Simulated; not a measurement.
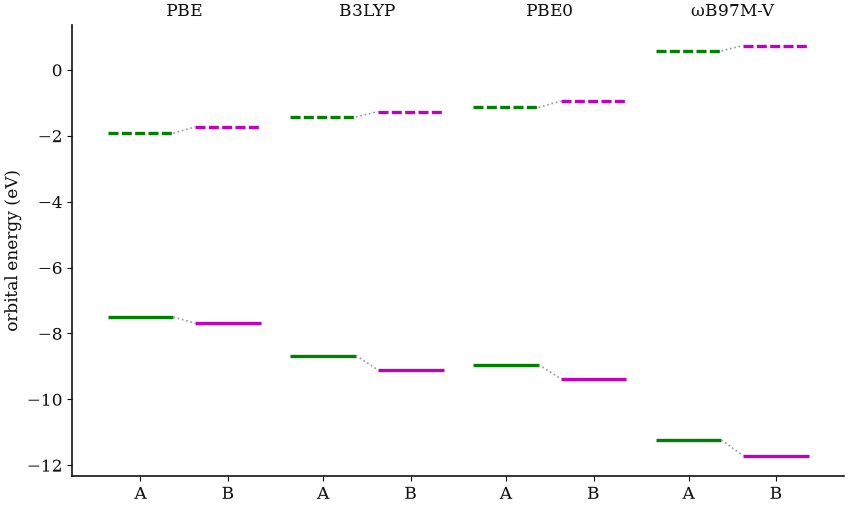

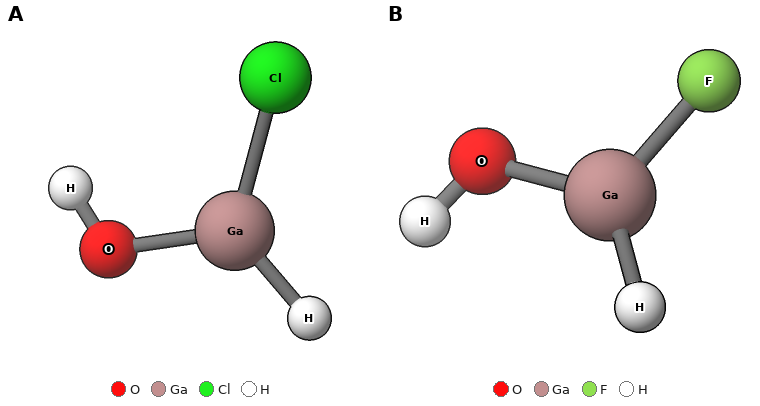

One change: A, GaH₂OCl (SMILES [OH][GaH][Cl]), becomes B, GaH₂OF (SMILES [OH][GaH][F]). Cl on Ga is replaced by F. HOMO (solid) and LUMO (dashed) computed in def2-TZVPP at PBE0-D4/def2-TZVP geometries, both minima by their frequencies, gas phase. Empty levels above zero depend strongly on the basis.

**What does the change do to HOMO and LUMO?**

PBE: the HOMO falls by 0.19 eV, the LUMO rises by 0.19 eV, and the separation goes from 5.58 to 5.96 eV. B3LYP: the HOMO falls by 0.43 eV, the LUMO rises by 0.16 eV, and the separation goes from 7.25 to 7.84 eV. PBE0: the HOMO falls by 0.42 eV, the LUMO rises by 0.19 eV, and the separation goes from 7.81 to 8.42 eV. ωB97M-V: the HOMO falls by 0.49 eV, the LUMO rises by 0.16 eV, and the separation goes from 11.81 to 12.46 eV.

**Do the functionals agree on the effect?**

They agree on the direction for both levels; the HOMO shift lies between −0.49 and −0.19 eV and the LUMO shift between 0.16 and 0.19 eV, while the separations themselves differ by up to 6.5 eV between functionals.
